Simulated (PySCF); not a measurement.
# C2H4I2 (1,2-diiodoethane) at 6 levels

Aim: a comparison of 6 runs (B3LYP/def2-SVP, BHLYP/def2-SVP, M06-L/def2-SVP, TPSS/def2-SVP, revPBE/def2-SVP, wB97X/def2-SVP) of C2H4I2 (1,2-diiodoethane). The job is set up through a Python script.

The calculation is run with PySCF 2.14.0.

1 further run of the same task is left out (set aside as unsound or not needed).

## (1) Starting point

C2H4I2 has 8 atoms, charge 0, and is taken as a singlet. As SMILES, `ICCI`. The shape is that of a GFN2-xTB optimisation. This is one conformer, not always the lowest.

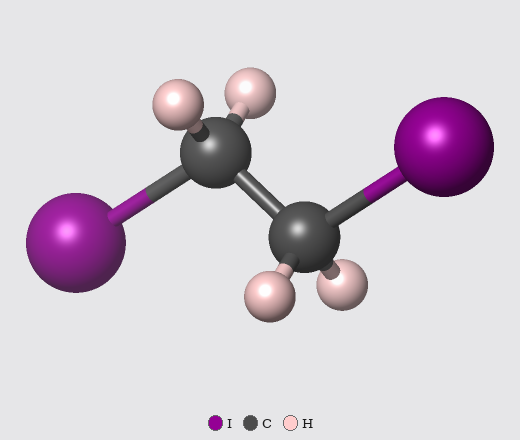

Viewed from a chosen angle; iodine purple, carbon dark grey, hydrogen pink.

## (2) The energy at B3LYP/def2-SVP (core potential) (run 1)

File run.py:

```python
# 1,2-diiodoethane
from pyscf import gto, dft

mol = gto.Mole()
mol.atom = '''
I     -2.741369     3.264502    -2.128890
C      0.450586     1.057226    -0.832349
C     -0.450794    -1.058341     0.830629
I      2.741312    -3.258247     2.135768
H      1.403330     0.361675    -2.515169
H      1.686770     2.354901     0.173590
H     -1.405975    -0.363319     2.512504
H     -1.683840    -2.358378    -0.176104
'''
mol.unit = 'bohr'
mol.basis = 'def2-svp'
mol.ecp = {'I': 'def2-svp'}
mol.verbose = 3
mol.max_memory = 1860
mol.build()

mf = dft.RKS(mol, xc='b3lyp')
mf.conv_tol = 1e-10
mf.grids.level = 5
mf.kernel()
if not mf.converged:
    mf = mf.newton().run(mf.mo_coeff, mf.mo_occ)

etot = mf.e_tot
print('E = %.10f Eh' % etot)
```

Started as:

```bash
$ OMP_NUM_THREADS=1 python run.py
```

The program printed:

```text
converged SCF energy = -674.150545808752
E = -674.1505458088 Eh
```

It took 26 s on 1 thread of Arm Neoverse V2, shared host; peak memory 0.53 GiB.

## (3) A single-point energy at BHLYP/def2-SVP (core potential) (run 2)

File start.xyz:

```xyz
8

I     -1.450670     1.727500    -1.126560
C      0.238440     0.559460    -0.440460
C     -0.238550    -0.560050     0.439550
I      1.450640    -1.724190     1.130200
H      0.742610     0.191390    -1.330970
H      0.892600     1.246160     0.091860
H     -0.744010    -0.192260     1.329560
H     -0.891050    -1.248000    -0.093190
```

File calc.py:

```python
from pyscf import gto, dft

mol = gto.Mole()
mol.atom = 'start.xyz'
mol.max_memory = 1860
mol.verbose = 4
mol.spin = 0
mol.ecp = {'I': 'def2-svp'}
mol.basis = 'def2-svp'
mol.build()

mf = dft.RKS(mol)
mf.xc = 'bhandhlyp'
mf.conv_tol = 1e-10
mf.grids.level = 5
mf.kernel()
if not mf.converged:
    mf = mf.newton().run(mf.mo_coeff, mf.mo_occ)

energy = mf.e_tot
print('E(%s) = %.9f' % ('BHLYP', energy))
```

Started as:

```bash
$ OMP_NUM_THREADS=1 python calc.py
```

The program printed:

```text
PySCF version 2.14.0

[... 78 lines left out ...]
converged SCF energy = -673.808539678982
E(BHLYP) = -673.808539679
```

Wall time 24 s (1 thread of Arm Neoverse V2, shared host); peak memory 0.53 GiB.

Runs 3 to 4 aren't shown in full; the table further down has their settings and results.

## (4) A single-point energy at revPBE/def2-SVP (core potential) (run 5)

File calc.py:

```python
from pyscf import gto, dft

system = gto.Mole()
system.atom = '''
I     -1.450670     1.727500    -1.126560
C      0.238440     0.559460    -0.440460
C     -0.238550    -0.560050     0.439550
I      1.450640    -1.724190     1.130200
H      0.742610     0.191390    -1.330970
H      0.892600     1.246160     0.091860
H     -0.744010    -0.192260     1.329560
H     -0.891050    -1.248000    -0.093190
'''
system.verbose = 3
system.ecp = {'I': 'def2-svp'}
system.basis = 'def2-svp'
system.charge = 0
system.max_memory = 1860
system.spin = 0
system.build()

mf = dft.RKS(system, xc='revpbe')
mf.grids.level = 5
mf.conv_tol = 1e-10
mf.kernel()
if not mf.converged:
    mf = mf.newton().run(mf.mo_coeff, mf.mo_occ)

etot = mf.e_tot
print('E = %.10f Eh' % etot)
```

Started as:

```bash
$ OMP_NUM_THREADS=1 python calc.py
```

The program printed:

```text
converged SCF energy = -674.019088638951
E = -674.0190886390 Eh
```

It took 27 s on 1 thread of Arm Neoverse V2, shared host; peak memory 0.53 GiB.

## (5) The energy at wB97X/def2-SVP (core potential) (run 6)

File input.py:

```python
# 1,2-diiodoethane
from pyscf import gto, dft

mol = gto.M(
    atom=[
    ('I', (-1.450670, 1.727500, -1.126560)),
    ('C', (0.238440, 0.559460, -0.440460)),
    ('C', (-0.238550, -0.560050, 0.439550)),
    ('I', (1.450640, -1.724190, 1.130200)),
    ('H', (0.742610, 0.191390, -1.330970)),
    ('H', (0.892600, 1.246160, 0.091860)),
    ('H', (-0.744010, -0.192260, 1.329560)),
    ('H', (-0.891050, -1.248000, -0.093190)),
],
    charge=0,
    max_memory=1860,
    basis='def2-svp',
    verbose=3,
    spin=0,
    ecp={'I': 'def2-svp'},
)

ks = dft.RKS(mol)
ks.xc = 'wb97x'
ks.conv_tol = 1e-10
ks.grids.level = 5
ks.kernel()
if not ks.converged:
    ks = ks.newton().run(ks.mo_coeff, ks.mo_occ)

e_tot = ks.e_tot
print('E(%s) = %.9f' % ('WB97X', e_tot))
```

Started as:

```bash
$ OMP_NUM_THREADS=1 python input.py
```

The program printed:

```text
converged SCF energy = -674.032480905666
E(WB97X) = -674.032480906
```

Run time: 36 s. Hardware: 1 thread of Arm Neoverse V2, shared host; peak memory 0.53 GiB.

## (6) All runs side by side

```csv
run,level,energy (Eh),dipole moment (D),HOMO energy (eV),LUMO energy (eV),wall time
1,B3LYP/def2-SVP (core potential),-674.150546,0.00,-7.12,-1.62,26 s
2,BHLYP/def2-SVP (core potential),-673.808540,0.00,-8.39,-0.40,24 s
3,M06-L/def2-SVP (core potential),-674.285017,0.00,-6.33,-2.07,52 s
4,TPSS/def2-SVP (core potential),-673.757544,0.00,-6.36,-2.26,53 s
5,revPBE/def2-SVP (core potential),-674.019089,0.00,-6.19,-2.26,27 s
6,wB97X/def2-SVP (core potential),-674.032481,0.00,-9.65,0.69,36 s
```

## (7) Outcome

| quantity | value |
| --- | --- |
| run 6: total energy | -674.03248 Eh |
| run 6: dipole moment | 0.00 D |
| run 6: HOMO energy | -9.65 eV |
| run 6: LUMO energy | 0.69 eV |
| run 6: HOMO–LUMO gap | 10.34 eV |

The HOMO–LUMO gap runs from 3.93 eV (revPBE/def2-SVP) to 10.34 eV (wB97X/def2-SVP). Totals of different functionals can't be ranked against each other. All runs together took 3.7 min, the longest 53 s.
